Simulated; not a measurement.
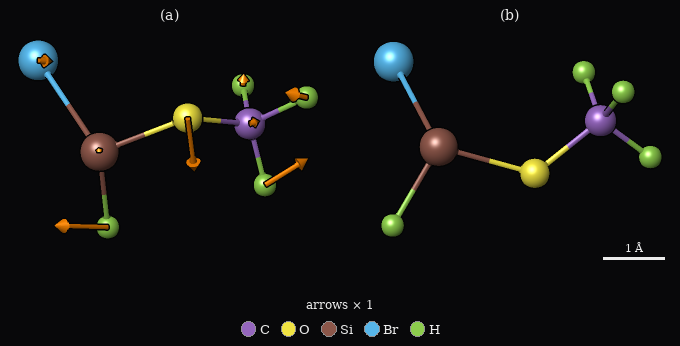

The structure of CH$_{4}$BrOSi (multiplicity 2) (coarse preliminary run) before (left) and after (right) a relaxation, at one scale. The orange arrows give the displacements, at their true length.

A ball-and-stick model, seen from a free direction.

The start comes from a force field.

These are results of UKS PBE-D4/def2-SVP, not measurements.

The input:
```yaml
crystal:
  periodic: [false, false, false]
  atoms:
    - {symbol: C, position_ang: [-0.944000, 0.396200, -0.138900]}
    - {symbol: O, position_ang: [-0.332000, -0.712000, -0.652000]}
    - {symbol: Si, position_ang: [1.076800, -1.169500, 0.034100]}
    - {symbol: Br, position_ang: [2.787900, 0.174000, -0.696800]}
    - {symbol: H, position_ang: [-1.916700, 0.564800, -0.736700]}
    - {symbol: H, position_ang: [-0.386100, 1.359600, -0.286400]}
    - {symbol: H, position_ang: [-1.233500, 0.320500, 0.908800]}
    - {symbol: H, position_ang: [1.039800, -0.990800, 1.512100]}
basis:
  gaussian: {orbitals: def2-SVP}
magnetization: {spin_polarized: true, initial_magnetization: 1}
hamiltonian: {xc: pbe, dispersion: d4}
relax: {f_tol: 0.03, max_steps: 200}
```

Question: What changed between the two?

Answer: The energy falls by 0.337 eV in 24 accepted moves (29 points after the start). Largest force component: 2.5 eV/Å at the start, 0.026 eV/Å at the end. The line search rejected the trial steps at points 6, 14, 23, 25, 28 of the run, counted from 0. The forces were under the threshold at step 22 (counted from 0), but the run went on from there. The largest moves after the best rigid fit, 1.17 Å, are those of O2 and H8. Largest moves by element: O 1.17 Å, H 1.17 Å, Br 0.31 Å, C 0.21 Å, Si 0.10 Å. Some distances before and after: C1–O2 1.366 → 1.418 Å, O2–Si3 1.632 → 1.676 Å, C1–H5 1.154 → 1.114 Å, Si3–Br4 2.295 → 2.268 Å. Among the angles between lasting bonds that change: C1–O2–Si3 117.1° → 127.0°, O2–Si3–H8 111.2° → 103.9°, O2–C1–H7 115.1° → 108.1°. Among other motions, groups turn about O2–Si3 by about 130°, C1–O2 by about 105°.

Time and hardware: a run of the calculation behind this (8 atoms in its input) took 52 s on 4 threads of Arm Neoverse V1. Command: `dft run in.yaml --threads 4 --pin off --events-out ev --progress --plain --max-ram 10444MiB`. The host was shared, and the program was a development build.
